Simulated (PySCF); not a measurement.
C$_{7}$H$_{26}$O$_{5}$Si$_{5}$

```yaml
atoms:
  - { symbol: C, position_ang: [-2.4378, -0.4628, -3.5666] }
  - { symbol: O, position_ang: [-1.4115, -1.0065, -2.7934] }
  - { symbol: Si, position_ang: [-0.4066, -0.1646, -1.8469] }
  - { symbol: O, position_ang: [-1.2145, 0.8812, -0.9140] }
  - { symbol: Si, position_ang: [-2.3401, 1.0575, 0.2660] }
  - { symbol: C, position_ang: [-3.4749, -0.4745, 0.3107] }
  - { symbol: C, position_ang: [-3.3260, 2.6134, -0.2324] }
  - { symbol: C, position_ang: [-1.4531, 1.3167, 1.9284] }
  - { symbol: O, position_ang: [0.3484, -1.3275, -1.0383] }
  - { symbol: Si, position_ang: [1.0268, -1.7252, 0.3853] }
  - { symbol: C, position_ang: [-0.2378, -2.6092, 1.4925] }
  - { symbol: C, position_ang: [2.5421, -2.7843, -0.0309] }
  - { symbol: O, position_ang: [1.4472, -0.3694, 1.1794] }
  - { symbol: Si, position_ang: [2.2740, 1.0216, 1.2946] }
  - { symbol: C, position_ang: [1.7677, 2.3147, 0.0139] }
  - { symbol: O, position_ang: [3.8601, 0.7288, 1.1215] }
  - { symbol: Si, position_ang: [5.2090, -0.0896, 0.7749] }
  - { symbol: H, position_ang: [-2.0325, -0.0315, -4.4852] }
  - { symbol: H, position_ang: [-2.9659, 0.3198, -3.0170] }
  - { symbol: H, position_ang: [-3.1328, -1.2640, -3.8209] }
  - { symbol: H, position_ang: [0.5377, 0.6657, -2.5755] }
  - { symbol: H, position_ang: [-4.0270, -0.5506, 1.2427] }
  - { symbol: H, position_ang: [-2.8858, -1.3794, 0.1939] }
  - { symbol: H, position_ang: [-4.2025, -0.4567, -0.4965] }
  - { symbol: H, position_ang: [-2.6743, 3.4745, -0.3450] }
  - { symbol: H, position_ang: [-3.8507, 2.4782, -1.1739] }
  - { symbol: H, position_ang: [-4.0663, 2.8592, 0.5217] }
  - { symbol: H, position_ang: [-0.6665, 0.5822, 2.0648] }
  - { symbol: H, position_ang: [-0.9879, 2.2966, 1.9812] }
  - { symbol: H, position_ang: [-2.1407, 1.2378, 2.7648] }
  - { symbol: H, position_ang: [0.2244, -2.9818, 2.4014] }
  - { symbol: H, position_ang: [-0.6767, -3.4565, 0.9749] }
  - { symbol: H, position_ang: [-1.0447, -1.9430, 1.7828] }
  - { symbol: H, position_ang: [2.2663, -3.6660, -0.6001] }
  - { symbol: H, position_ang: [3.2623, -2.2227, -0.6180] }
  - { symbol: H, position_ang: [3.0428, -3.1157, 0.8728] }
  - { symbol: H, position_ang: [2.0978, 1.3918, 2.6971] }
  - { symbol: H, position_ang: [0.7014, 2.2703, -0.1766] }
  - { symbol: H, position_ang: [2.2787, 2.1508, -0.9312] }
  - { symbol: H, position_ang: [2.0116, 3.3190, 0.3473] }
  - { symbol: H, position_ang: [6.2809, 0.8214, 1.1763] }
  - { symbol: H, position_ang: [5.2433, -0.3573, -0.6652] }
  - { symbol: H, position_ang: [5.2351, -1.3341, 1.5436] }
```

Geometry: GFN2-xTB.

All numbers below come from PBE0/6-31G*, SCF density, gas phase, non-relativistic (PySCF 2.14.0).

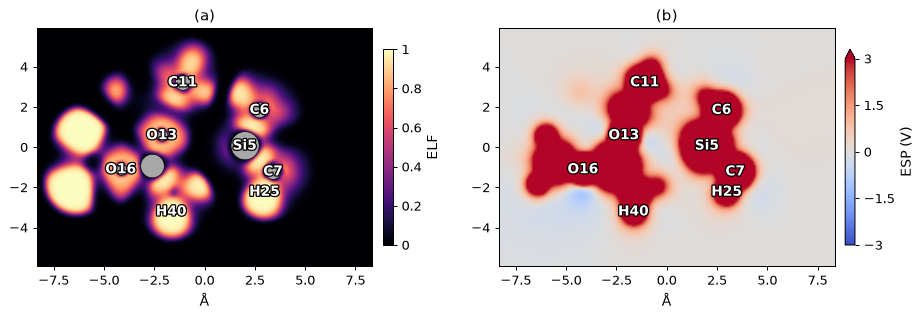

Figure 1. (a) ELF; (b) electrostatic potential on the plane of atoms Si5, C7 and H25. Grey discs cover the atomic cores in the ELF map.

Question: Describe what can be read from this map.

Answer: The section cuts through Si, C, O and H sites. C–Si (1.91 Å): the ELF peaks at about 0.95 between the atoms: localised, covalent bonding. C–H (1.09 Å): the ELF climbs to about 1 towards the hydrogen, as it does in any bond to H: an ordinary covalent bond to hydrogen. The ELF also peaks beside O16, away from the bonds: lone-pair regions. In this plane, outside the dense part of the molecule, the potential is most negative (−1.0 V) near O16.

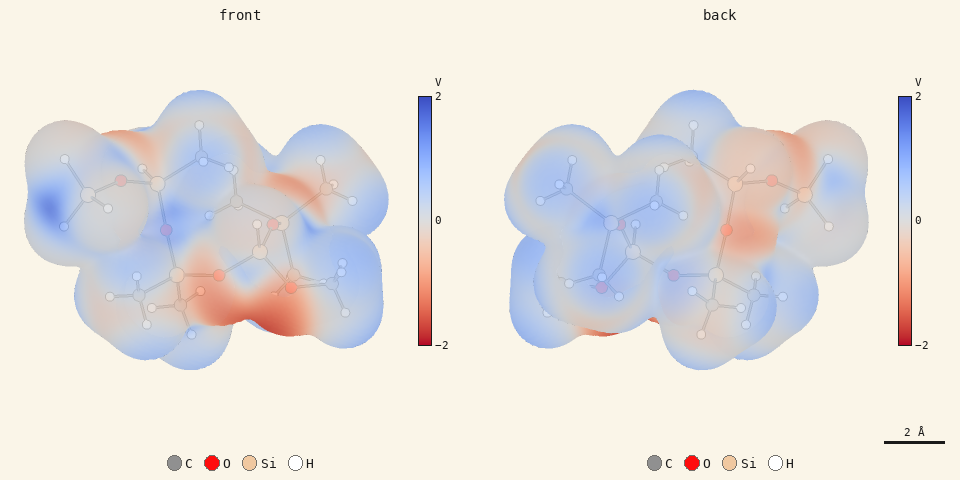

Figure 2. The electrostatic potential painted on the density surface at 0.002 e/bohr³, seen from the front and from behind; the colour scale runs from red (negative) to blue (positive).

Question: Describe the electrostatic potential map.

Answer: The most negative region (about −1.5 V) lies over O2, the most positive (about +1.0 V) over Si14 and Si17. O2 is a likely acceptor of a hydrogen bond.

Timing: the PBE0/6-31G* NMR shielding run behind this (43 atoms in its input) took 3.6 min of wall time on one thread of Intel Xeon Platinum 8559C, with a peak memory of 2 GiB. The host was shared with other jobs, which can slow a run.
